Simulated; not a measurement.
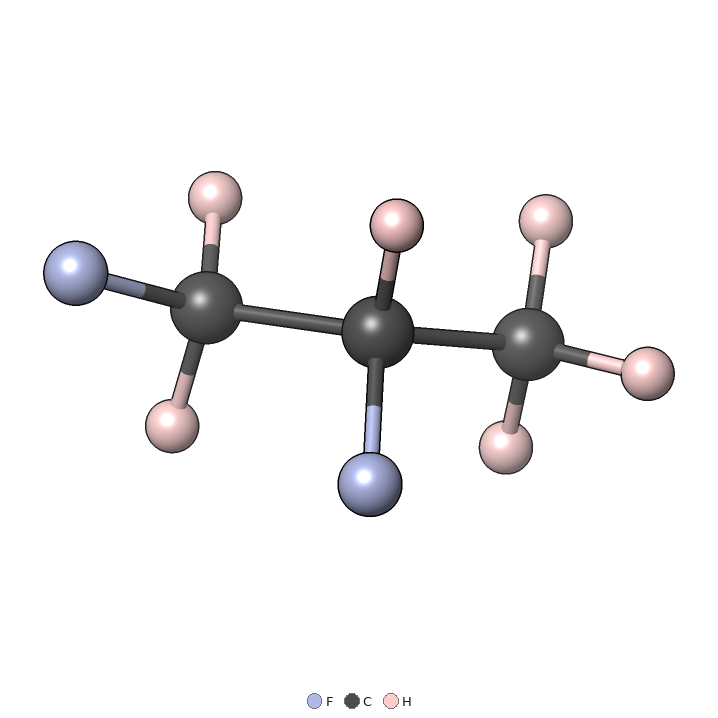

Every bond is drawn as one stick, whatever its order.

Give the formula.

Answer. C₃H₆F₂, 11 atoms: 3 carbon, 6 hydrogen and 2 fluorine.

How many bonds of each kind are drawn?

Answer. 6 C–H, 2 C–F, 2 C–C. Sticks follow a distance rule.

Which point group does it belong to?

Answer. C1.

More results for the same structure follow; atom numbers are the same in all pictures, views and colours differ. Computed geometry: PBE0-D4/def2-TZVP optimisation.

## Vibrations

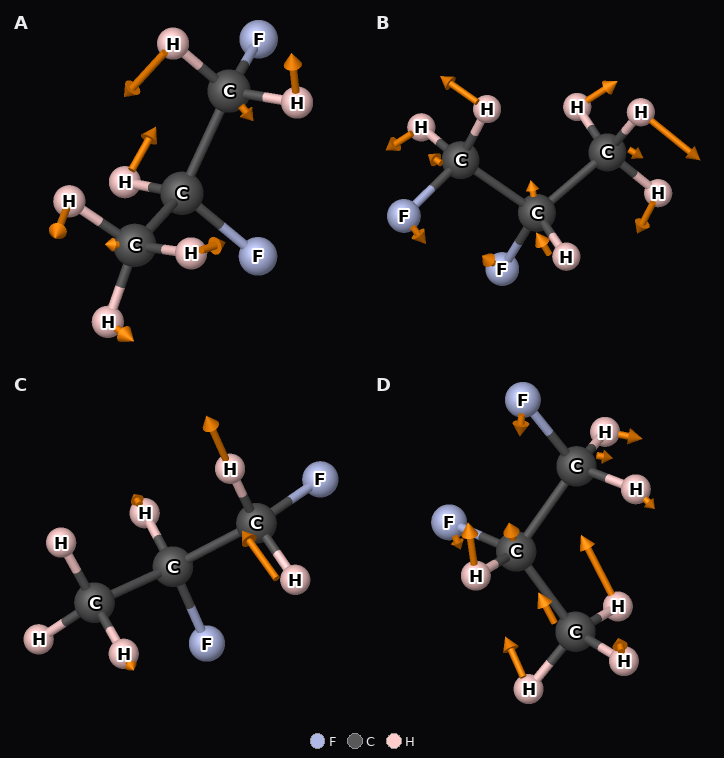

4 normal modes of one molecule or complex, as arrows. Harmonic vibrations computed with RKS PBE0-D4/def2-TZVP at a stationary point of the same level.

Match the panels to the wavenumbers 247 cm⁻¹, 518 cm⁻¹, 931 cm⁻¹, 3109 cm⁻¹.

Answer. A: 931 cm⁻¹, C–C–H bending
B: 247 cm⁻¹
C: 3109 cm⁻¹, out-of-phase stretching of 2 C–H bonds
D: 518 cm⁻¹, C–C–F bending

## Electronic properties

Method: RKS PBE0-D4/def2-TZVPP.

What does the calculation give?

- HOMO energy (Kohn–Sham orbital): −9.27 eV
- LUMO energy (Kohn–Sham orbital): 1.16 eV
- HOMO–LUMO gap: 10.43 eV
- dispersion correction: −12.9 kJ/mol

## Thermal motion

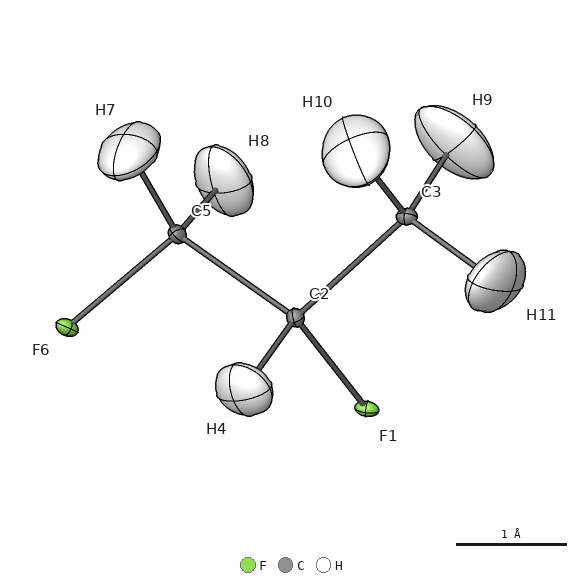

Displacement ellipsoids at the 50 % level, enlarged 1.5 times, from the internal vibrations of the free molecule (harmonic, no overall translation or rotation; no half-axis is drawn under 0.075 Å). Vibrations computed with RKS PBE0-D4/def2-TZVP. Temperature: 0 K (zero-point motion alone).

Which atom moves most?

Answer. H9, with U_eq = 0.0202 Å².

Does H9 move more along its bond or across it?

Answer. Across it: the root-mean-square amplitude is 0.078 Å along the bond and up to 0.190 Å across, since bending and torsion are softer than stretching.

List U_eq and the three principal root-mean-square amplitudes for each kind of atom.

| atom | U_eq (Å²) | rms amplitudes (Å) |
| --- | --- | --- |
| F1 | 0.0013 | 0.021, 0.032, 0.048 |
| C2 | 0.0015 | 0.035, 0.039, 0.041 |
| C3 | 0.0015 | 0.034, 0.038, 0.043 |
| H4 | 0.0119 | 0.081, 0.115, 0.127 |
| C5 | 0.0018 | 0.034, 0.039, 0.053 |
| F6 | 0.0015 | 0.025, 0.036, 0.051 |
| H7 | 0.0157 | 0.081, 0.120, 0.162 |
| H8 | 0.0161 | 0.082, 0.123, 0.163 |
| H9 | 0.0202 | 0.078, 0.136, 0.190 |
| H10 | 0.0194 | 0.079, 0.138, 0.181 |
| H11 | 0.0195 | 0.081, 0.132, 0.186 |

Wall-clock times with 11 atoms in the input: PBE0-D4/def2-TZVPP, 1.9 s; PBE0-D4/def2-TZVP, 19 s; PBE0-D4/def2-TZVP vibrational analysis, 82 s. They ran on 4 threads (processor not recorded). Each time covers all that its run computed. The program was a development build.
